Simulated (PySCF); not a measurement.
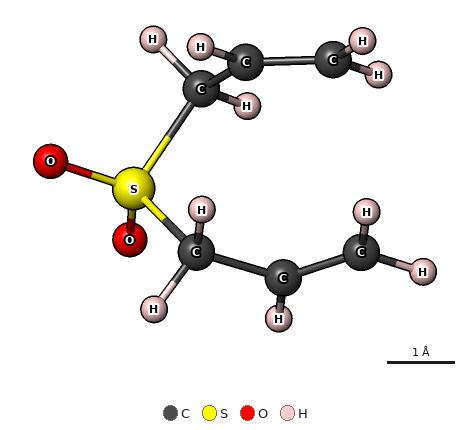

Figure 1. The input geometry (ball-and-stick view, seen at a tilt).

## Run report: C$_{6}$H$_{10}$O$_{2}$S, geometry relaxation (part 1 of 2)

C$_{6}$H$_{10}$O$_{2}$S, SMILES C=CCS(=O)(=O)CC=C, computed with PBE0-D3(BJ)/def2-SVP geometry optimisation from a GFN2-xTB Hessian, gas phase (PySCF 2.14.0).

Input file:
```
{"job": {"kind": "geom", "xc": "PBE0", "basis": "def2-SVP", "d3": "d3bj", "grid": 1, "maxiter": 40}, "charge": 0, "multiplicity": 1}
C      2.053817     1.132671    -0.417157
C      1.899842    -0.116938    -0.014469
C      0.987748    -0.539608     1.068749
S     -0.270210    -1.679920     0.370362
O      0.406271    -2.739210    -0.326768
O     -1.175440    -2.046192     1.424938
C     -1.184063    -0.676215    -0.865792
C     -1.265077     0.717306    -0.380569
C     -0.741043     1.757947    -1.005061
H      2.717628     1.392622    -1.223089
H      1.534592     1.948103     0.059716
H      2.427405    -0.927977    -0.497219
H      0.440802     0.280707     1.524087
H      1.490350    -1.134628     1.828402
H     -2.159536    -1.154495    -0.924676
H     -0.648280    -0.781277    -1.804593
H     -1.768907     0.831807     0.569302
H     -0.809747     2.754467    -0.605130
H     -0.239464     1.654208    -1.953560
```

The first line tells a small driver script what to run in PySCF; the rest is the geometry in Å.

Hardware: 1 CPU thread, shared host.

Launched with:
```bash
OMP_NUM_THREADS=1 python <driver script> task.json out
```

Output:
```
step      E/eV     max force
  0    -21284.66701   1.7409
  1    -21284.91975   0.3184
  2    -21284.97529   0.5938
  3    -21285.01073   0.3203
  4    -21285.03455   0.4022
  5    -21285.04707   0.3785
  6    -21285.05853   0.5127
  7    -21285.06848   0.3924
  8    -21285.07470   0.2725
  9    -21285.07665   0.3142
 10    -21285.08109   0.2244
 11    -21285.08355   0.1102
 12    -21285.08518   0.0821
 13    -21285.08446   0.1812
 14    -21285.08456   0.2218
 15    -21285.08532   0.1387
 16    -21285.08608   0.1477
 17    -21285.08657   0.0503
 18    -21285.08679   0.0303
 19    -21285.08672   0.0544
 20    -21285.08663   0.0300
 21    -21285.08658   0.0249
```

Trajectory as extended XYZ (Å, eV, eV/Å), 22 frames, from step=0 to step=21:
```
19
Properties=species:S:1:pos:R:3:forces:R:3 step=0 energy=-21284.66701
C     2.0538    1.1327   -0.4172    0.3160   0.1430   0.0910
C     1.8998   -0.1169   -0.0145    0.0910  -0.2310   0.2490
C     0.9877   -0.5396    1.0687   -0.4860  -0.1900  -0.8130
S    -0.2702   -1.6799    0.3704    0.1290   0.8330  -0.1620
O     0.4063   -2.7392   -0.3268    1.0100  -0.9950  -0.9920
O    -1.1754   -2.0462    1.4249   -1.1630   0.0600   1.2940
C    -1.1841   -0.6762   -0.8658    0.6860   0.1140   0.6200
C    -1.2651    0.7173   -0.3806   -0.4320  -0.2140  -0.1630
C    -0.7410    1.7579   -1.0051   -0.3310   0.1250  -0.1520
H     2.7176    1.3926   -1.2231    0.4270   0.0940  -0.4840
H     1.5346    1.9481    0.0597   -0.2220   0.3910   0.2750
H     2.4274   -0.9280   -0.4972    0.2890  -0.3350  -0.3040
H     0.4408    0.2807    1.5241   -0.1190   0.2850   0.2950
H     1.4904   -1.1346    1.8284    0.0360  -0.3700   0.3420
H    -2.1595   -1.1545   -0.9247   -0.3260  -0.3560   0.0310
H    -0.6483   -0.7813   -1.8046    0.2020  -0.0360  -0.3700
H    -1.7689    0.8318    0.5693   -0.3040   0.1960   0.4650
H    -0.8097    2.7545   -0.6051   -0.0810   0.5830   0.2780
H    -0.2395    1.6542   -1.9536    0.2770  -0.0970  -0.5010
19
Properties=species:S:1:pos:R:3:forces:R:3 step=1 energy=-21284.91975
C     2.1526    1.1075   -0.4270    0.0770   0.1560   0.0150
C     1.9766   -0.1464   -0.0212   -0.0230  -0.2100   0.0040
C     0.9989   -0.5536    1.0208   -0.0710  -0.1640  -0.0360
S    -0.2776   -1.6776    0.3758    0.0380   0.3160   0.0100
O     0.3828   -2.7693   -0.3273    0.1320  -0.1640  -0.1510
O    -1.1985   -1.9595    1.4716   -0.1170   0.0980   0.1560
C    -1.1693   -0.6679   -0.8509   -0.0030  -0.0790   0.1180
C    -1.3594    0.7277   -0.3728   -0.1100  -0.1830   0.0560
C    -0.8475    1.7901   -0.9857   -0.0430   0.1000  -0.1590
H     2.8612    1.3608   -1.2143    0.1450   0.0010  -0.0690
H     1.5799    1.9294    0.0070    0.0310   0.0480   0.0520
H     2.5428   -0.9602   -0.4790    0.0640  -0.0940  -0.0630
H     0.4665    0.2898    1.4759    0.0130   0.0330   0.0680
H     1.4511   -1.1666    1.8170   -0.0110  -0.0230   0.0180
H    -2.1202   -1.2187   -0.9480    0.0540  -0.0240  -0.0250
H    -0.6045   -0.7342   -1.7884    0.0510   0.0080  -0.0440
H    -1.9056    0.8390    0.5671   -0.1250   0.0270   0.0750
H    -0.9519    2.7946   -0.5791   -0.1210   0.1500   0.0340
H    -0.2812    1.6884   -1.9141    0.0190   0.0040  -0.0590
19
Properties=species:S:1:pos:R:3:forces:R:3 step=2 energy=-21284.97529
C     2.1987    1.1056   -0.4139    0.0580  -0.1170  -0.0020
C     1.9919   -0.1633   -0.0564    0.0280   0.0170  -0.0500
C     1.0335   -0.5742    1.0021   -0.1240   0.0030   0.0480
S    -0.2963   -1.6536    0.4056   -0.2400  -0.1830   0.2860
O     0.3077   -2.8170   -0.2493   -0.0840   0.2640   0.1110
O    -1.2351   -1.8248    1.5264    0.3760   0.1110  -0.4460
C    -1.1419   -0.6715   -0.8652   -0.1340   0.0160   0.0640
C    -1.4058    0.7196   -0.3861   -0.0560  -0.1410   0.0050
C    -0.9111    1.8043   -0.9822    0.0060   0.0700  -0.0980
H     2.9111    1.3739   -1.1964    0.0550  -0.0310  -0.0230
H     1.6508    1.9222    0.0598    0.0100   0.0640   0.0650
H     2.5318   -0.9747   -0.5515    0.0460  -0.0660  -0.0470
H     0.5381    0.2753    1.4950    0.0470  -0.0520  -0.0040
H     1.4951   -1.2134    1.7720    0.0080  -0.0160   0.0250
H    -2.0710   -1.2576   -1.0190    0.2060   0.0930   0.0140
H    -0.5237   -0.7167   -1.7761   -0.0430   0.0320   0.1050
H    -2.0006    0.8104    0.5326   -0.0040  -0.0400  -0.0950
H    -1.0796    2.8095   -0.5815   -0.0650  -0.0710  -0.0640
H    -0.2971    1.7193   -1.8886   -0.0920   0.0490   0.1070
19
Properties=species:S:1:pos:R:3:forces:R:3 step=3 energy=-21285.01073
C     2.2707    1.0528   -0.4306    0.0580  -0.0750  -0.0300
C     2.0378   -0.2031   -0.0385    0.0150   0.0710   0.0050
C     1.0418   -0.5665    1.0101    0.0790   0.0680  -0.0140
S    -0.2777   -1.6302    0.3947    0.0160  -0.0120  -0.0700
O     0.3445   -2.7595   -0.2919   -0.0080  -0.0580   0.0170
O    -1.2045   -1.8415    1.5032   -0.0690   0.0040   0.1050
C    -1.1452   -0.6528   -0.8552   -0.1260   0.1600  -0.0290
C    -1.4658    0.7311   -0.3791   -0.0160  -0.0500  -0.0190
C    -0.9996    1.8352   -0.9721   -0.0460   0.0470   0.0500
H     3.0193    1.2851   -1.1977   -0.0930  -0.0470   0.0870
H     1.7159    1.8928    0.0026    0.0820  -0.0310  -0.0120
H     2.5838   -1.0375   -0.4938   -0.0300   0.0100   0.0260
H     0.5563    0.3043    1.4754    0.0480  -0.0430  -0.0180
H     1.4685   -1.2040    1.8052   -0.0100   0.0500  -0.0480
H    -2.0506   -1.2739   -1.0188    0.2080   0.1410   0.0060
H    -0.5187   -0.6722   -1.7628   -0.0880   0.0480   0.1230
H    -2.0927    0.8071    0.5239    0.0890  -0.0700  -0.1880
H    -1.2264    2.8405   -0.5824    0.0190  -0.2860  -0.1430
H    -0.3606    1.7658   -1.8647   -0.1260   0.0740   0.1520
19
Properties=species:S:1:pos:R:3:forces:R:3 step=4 energy=-21285.03455
C     2.3139    1.0118   -0.4422    0.0030  -0.0720   0.0300
C     2.0531   -0.2368   -0.0432   -0.0020   0.0710   0.0090
C     1.0583   -0.5681    1.0176    0.0860   0.0340   0.0180
S    -0.2835   -1.6120    0.4148    0.0000  -0.0360  -0.0530
O     0.3239   -2.7739   -0.2336   -0.0780   0.0350   0.0530
O    -1.2381   -1.7701    1.5123    0.0520   0.0130  -0.0500
C    -1.0972   -0.6371   -0.8729   -0.1700   0.1460  -0.1120
C    -1.4883    0.7258   -0.3821    0.1460   0.1760  -0.2320
C    -1.0896    1.8689   -0.9627   -0.2030  -0.2040   0.2810
H     3.0565    1.2206   -1.2187   -0.0410  -0.0300   0.0370
H     1.7939    1.8705    0.0003    0.0650  -0.0720  -0.0370
H     2.5691   -1.0900   -0.5018   -0.0430   0.0530   0.0400
H     0.5973    0.3166    1.4820    0.0320  -0.0440  -0.0390
H     1.4791   -1.2093    1.8128   -0.0090   0.0470  -0.0390
H    -1.9781   -1.2786   -1.1003    0.2670   0.1880   0.0430
H    -0.4203   -0.6230   -1.7496   -0.1830   0.0390   0.2490
H    -2.1171    0.7491    0.5192    0.0470  -0.0360  -0.1080
H    -1.3744    2.8571   -0.5643    0.0240  -0.3420  -0.1190
H    -0.4621    1.8521   -1.8600    0.0070   0.0330   0.0290
19
Properties=species:S:1:pos:R:3:forces:R:3 step=5 energy=-21285.04707
C     2.3886    1.0189   -0.4007   -0.1080  -0.3390   0.1290
C     2.0739   -0.2390   -0.0574    0.0560   0.3240  -0.1070
C     1.0785   -0.5707    0.9993    0.0230   0.0530   0.0430
S    -0.2869   -1.5973    0.4158    0.0200  -0.0840   0.0270
O     0.2961   -2.7736   -0.2329   -0.1060   0.1170   0.0960
O    -1.2257   -1.7298    1.5322    0.1040  -0.0230  -0.1120
C    -1.1207   -0.6350   -0.8656    0.0590   0.1380   0.0810
C    -1.5284    0.7185   -0.3978    0.0510   0.1420  -0.0590
C    -1.1397    1.8548   -0.9858   -0.1090  -0.0700   0.1540
H     3.1347    1.2325   -1.1697    0.0090  -0.0330  -0.0190
H     1.9155    1.8808    0.0876    0.0370  -0.1090  -0.0460
H     2.5484   -1.0963   -0.5543   -0.0370   0.1020   0.0380
H     0.6345    0.3142    1.4790    0.0110  -0.0270  -0.0390
H     1.4981   -1.2227    1.7851   -0.0040   0.0130  -0.0090
H    -1.9836   -1.2826   -1.0717   -0.1110  -0.1040  -0.0670
H    -0.4634   -0.6201   -1.7430    0.0690   0.0170  -0.0500
H    -2.1734    0.7410    0.4877   -0.0040   0.0010   0.0020
H    -1.4489    2.8358   -0.6082   -0.0270  -0.1160  -0.0220
H    -0.5007    1.8439   -1.8719    0.0680  -0.0010  -0.0400
19
Properties=species:S:1:pos:R:3:forces:R:3 step=6 energy=-21285.05853
C     2.4207    0.9709   -0.4436    0.0240   0.0540   0.0150
C     2.0971   -0.2622   -0.0524   -0.0820  -0.0610   0.0100
C     1.0880   -0.5509    1.0038    0.0070  -0.0680  -0.0490
S    -0.2836   -1.5772    0.4215   -0.0310  -0.0490  -0.0030
O     0.2862   -2.7672   -0.2120   -0.0290   0.1120   0.0560
O    -1.2306   -1.6951    1.5314    0.0720   0.0070  -0.0700
C    -1.0939   -0.6138   -0.8779   -0.1420  -0.0840  -0.0260
C    -1.5807    0.7132   -0.3939   -0.1230  -0.3540   0.1760
C    -1.1913    1.8659   -0.9327    0.2510   0.3350  -0.2960
H     3.1690    1.1441   -1.2209    0.0080  -0.0070   0.0000
H     1.9582    1.8525    0.0141    0.0070  -0.0270  -0.0440
H     2.5679   -1.1365   -0.5162   -0.0180   0.0080   0.0130
H     0.6411    0.3485    1.4460   -0.0050   0.0580   0.0160
H     1.4896   -1.1839    1.8128   -0.0050   0.0000   0.0100
H    -1.9244   -1.2986   -1.1536    0.2040   0.1510   0.0450
H    -0.3839   -0.5522   -1.7215   -0.1270   0.0380   0.1410
H    -2.2862    0.6968    0.4578    0.2380  -0.0380  -0.2790
H    -1.5603    2.8238   -0.5485    0.0310  -0.0780  -0.0830
H    -0.4861    1.8952   -1.7868   -0.2800   0.0050   0.3680
19
Properties=species:S:1:pos:R:3:forces:R:3 step=7 energy=-21285.06848
C     2.4457    0.9166   -0.4735    0.1710   0.3050  -0.1780
C     2.1296   -0.2909   -0.0155   -0.1080  -0.3190   0.1340
C     1.0838   -0.5436    1.0183    0.1050  -0.0640  -0.0520
S    -0.2742   -1.5676    0.4052    0.0630   0.0980  -0.0760
O     0.3061   -2.7446   -0.2324    0.0700  -0.0890  -0.0700
O    -1.2315   -1.7059    1.4979   -0.1320   0.0100   0.1440
C    -1.0743   -0.5896   -0.8880    0.0030  -0.0670  -0.1370
C    -1.5798    0.7153   -0.3800    0.1380   0.2330  -0.1980
C    -1.2616    1.8992   -0.9183   -0.0160  -0.2810   0.0590
H     3.2270    1.0502   -1.2353   -0.1710  -0.0050   0.1600
H     1.9447    1.8140   -0.0938    0.0380   0.0020  -0.0580
H     2.6417   -1.1758   -0.4094   -0.0520  -0.0350   0.0340
H     0.6317    0.3727    1.4223    0.0140   0.0160   0.0080
H     1.4500   -1.1656    1.8571   -0.0330   0.0880  -0.0920
H    -1.8921   -1.2767   -1.1883    0.1540   0.1220   0.0440
H    -0.3582   -0.4963   -1.7235   -0.1110  -0.0120   0.1400
H    -2.2349    0.6579    0.4929   -0.0870   0.0040   0.0670
H    -1.6522    2.8361   -0.5156   -0.0410   0.0010   0.0290
H    -0.6048    1.9680   -1.7926   -0.0050  -0.0050   0.0400
19
Properties=species:S:1:pos:R:3:forces:R:3 step=8 energy=-21285.07470
C     2.4751    0.9063   -0.4784   -0.0660  -0.0510   0.0210
C     2.1172   -0.2995   -0.0278    0.0800   0.0470  -0.0070
C     1.0774   -0.5281    1.0149    0.0780   0.0800  -0.0380
S    -0.2705   -1.5619    0.4101   -0.0480   0.1310   0.0020
O     0.3221   -2.7395   -0.2148    0.0460  -0.1170  -0.0630
O    -1.2383   -1.6936    1.4965   -0.0540  -0.0110   0.0610
C    -1.0596   -0.5921   -0.8936   -0.0700   0.0760   0.0330
C    -1.5922    0.7047   -0.3854    0.0280   0.1290  -0.0370
C    -1.2731    1.8986   -0.8978   -0.1300  -0.0270   0.0990
H     3.2466    1.0244   -1.2464   -0.0480  -0.0280   0.0620
H     2.0081    1.8189   -0.0905    0.0300  -0.0290  -0.0260
H     2.5890   -1.2036   -0.4309   -0.0270   0.0250   0.0190
H     0.6297    0.3982    1.4070    0.0220  -0.0530  -0.0310
H     1.4470   -1.1324    1.8615   -0.0030   0.0170  -0.0230
H    -1.8668   -1.2789   -1.2017    0.0280  -0.0100  -0.0170
H    -0.3403   -0.4912   -1.7196   -0.0060   0.0160   0.0490
H    -2.2785    0.6305    0.4693    0.0540   0.0000  -0.0930
H    -1.7037    2.8260   -0.4908    0.1200  -0.2210  -0.1050
H    -0.5928    1.9865   -1.7541   -0.0350   0.0250   0.0920
19
Properties=species:S:1:pos:R:3:forces:R:3 step=9 energy=-21285.07665
C     2.4866    0.9084   -0.4722   -0.1260  -0.1170   0.0910
C     2.1180   -0.3003   -0.0395    0.0570   0.1080  -0.0500
C     1.0848   -0.5233    1.0046   -0.0580   0.0780   0.0120
S    -0.2752   -1.5528    0.4158   -0.0490   0.0040   0.0120
O     0.3093   -2.7374   -0.2094   -0.0030  -0.0160   0.0100
O    -1.2378   -1.6743    1.5101    0.0300  -0.0080  -0.0090
C    -1.0651   -0.5901   -0.8896   -0.0980  -0.0280  -0.0350
C    -1.6143    0.7013   -0.3884   -0.0530  -0.2910   0.1060
C    -1.2778    1.8851   -0.8918    0.0580   0.1110  -0.1000
H     3.2493    1.0316   -1.2388    0.1260  -0.0170  -0.1090
H     2.0380    1.8202   -0.0680   -0.0270   0.0210   0.0230
H     2.5682   -1.2074   -0.4566    0.0230   0.0080  -0.0150
H     0.6442    0.4046    1.3987    0.0100  -0.0300  -0.0180
H     1.4573   -1.1253    1.8476    0.0180  -0.0460   0.0610
H    -1.8577   -1.2893   -1.2160    0.0800   0.0480   0.0230
H    -0.3309   -0.4792   -1.7026   -0.0460   0.0200   0.0540
H    -2.3204    0.6283    0.4497    0.0630  -0.0170  -0.0770
H    -1.6987    2.8074   -0.4955   -0.0620   0.1380   0.0320
H    -0.5811    1.9661   -1.7305    0.0560   0.0370  -0.0100
19
Properties=species:S:1:pos:R:3:forces:R:3 step=10 energy=-21285.08109
C     2.5143    0.8790   -0.4936    0.0500   0.0520  -0.0360
C     2.1511   -0.3165   -0.0281   -0.0930  -0.0480   0.0320
C     1.0917   -0.5141    0.9987   -0.0080  -0.0380   0.0480
S    -0.2754   -1.5409    0.4109    0.0110  -0.1190   0.0280
O     0.3004   -2.7359   -0.2079   -0.0450   0.1120   0.0590
O    -1.2379   -1.6502    1.5085    0.0840   0.0030  -0.0820
C    -1.0626   -0.5810   -0.8988   -0.0310   0.0040   0.0010
C    -1.6390    0.6942   -0.3901   -0.0880  -0.0570   0.0670
C    -1.3192    1.8980   -0.8668    0.1390   0.0470  -0.1330
H     3.3020    0.9795   -1.2452   -0.0150  -0.0020   0.0080
H     2.0486    1.8009   -0.1292    0.0000  -0.0190  -0.0130
H     2.6228   -1.2300   -0.4065   -0.0020   0.0070   0.0090
H     0.6488    0.4230    1.3670    0.0270  -0.0170  -0.0070
H     1.4399   -1.1087    1.8623   -0.0140   0.0420  -0.0390
H    -1.8376   -1.2905   -1.2400    0.0430   0.0300   0.0030
H    -0.3192   -0.4504   -1.6995   -0.0330   0.0150   0.0320
H    -2.3605    0.5960    0.4346    0.1000  -0.0100  -0.1270
H    -1.7737    2.8045   -0.4586    0.0140   0.0040  -0.0280
H    -0.5978    2.0165   -1.6902   -0.1390  -0.0070   0.1760
19
Properties=species:S:1:pos:R:3:forces:R:3 step=11 energy=-21285.08355
C     2.5221    0.8583   -0.5082    0.0320   0.0330  -0.0350
C     2.1538   -0.3267   -0.0171    0.0080  -0.0120  -0.0010
C     1.0888   -0.5085    1.0063    0.0160  -0.0240  -0.0050
S    -0.2686   -1.5396    0.4075    0.0230   0.0310  -0.0130
O     0.3153   -2.7240   -0.2177    0.0150  -0.0160  -0.0140
O    -1.2328   -1.6649    1.4981   -0.0420   0.0020   0.0410
C    -1.0533   -0.5704   -0.8990   -0.0180  -0.0110  -0.0310
C    -1.6461    0.6958   -0.3876    0.0220   0.0220  -0.0060
C    -1.3387    1.9077   -0.8554   -0.0050   0.0260  -0.0190
H     3.3163    0.9374   -1.2586   -0.0730   0.0050   0.0620
H     2.0528    1.7899   -0.1695    0.0320  -0.0600  -0.0310
H     2.6314   -1.2475   -0.3729   -0.0260   0.0340   0.0200
H     0.6430    0.4322    1.3599    0.0160   0.0060  -0.0050
H     1.4316   -1.0913    1.8787   -0.0150   0.0160  -0.0230
H    -1.8186   -1.2838   -1.2552    0.0480   0.0420   0.0100
H    -0.3045   -0.4245   -1.6926   -0.0350   0.0000   0.0400
H    -2.3647    0.5858    0.4325   -0.0090  -0.0240  -0.0250
H    -1.8123    2.8081   -0.4483    0.0630  -0.0790  -0.0440
H    -0.6190    2.0393   -1.6733   -0.0530   0.0080   0.0790
```

Timing: the PySCF run behind this (19 atoms in its input) took 6 min of wall time on one thread of Arm Neoverse V2, with a peak memory of 0.79 GiB. The machine was shared with other jobs.
